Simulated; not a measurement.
```sh
dft run in.yaml --threads 2 --pin off --events-out ev --progress --plain --max-ram 4352MiB
```

```yaml
crystal:
  periodic: [false, false, false]
  atoms:
    - {symbol: C, position_ang: [-1.478627, -1.394131, 0.801910]}
    - {symbol: C, position_ang: [-0.510889, -0.690726, 0.466519]}
    - {symbol: C, position_ang: [0.303165, 0.332199, -0.148365]}
    - {symbol: F, position_ang: [0.948412, -0.110907, -1.277346]}
    - {symbol: H, position_ang: [1.059169, 0.670712, 0.571615]}
    - {symbol: H, position_ang: [-0.321231, 1.192851, -0.414333]}
basis:
  gaussian: {orbitals: def2-TZVPP}
magnetization: {spin_polarized: true, initial_magnetization: 1}
hamiltonian: {xc: r2scan, dispersion: d4}
```

What structure does this define?

It has 6 atoms: 3 carbon, 2 hydrogen and 1 fluorine (C₃H₂F). It is an open-shell species. Coordination, clear cases only: 1 C tetrahedral.

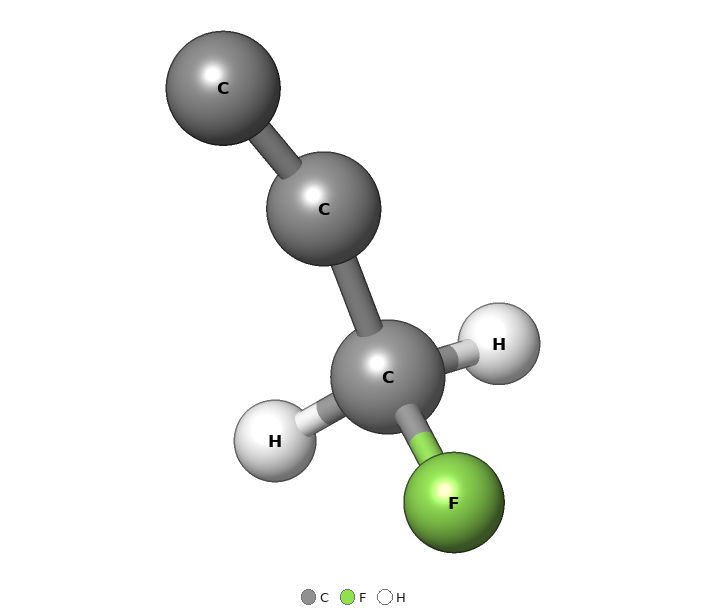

Timing: the r2SCAN-D4/def2-TZVPP run behind this (6 atoms in its input) needed 9 s on 2 threads of Arm Neoverse V2. The host was shared, and the program was a development build.
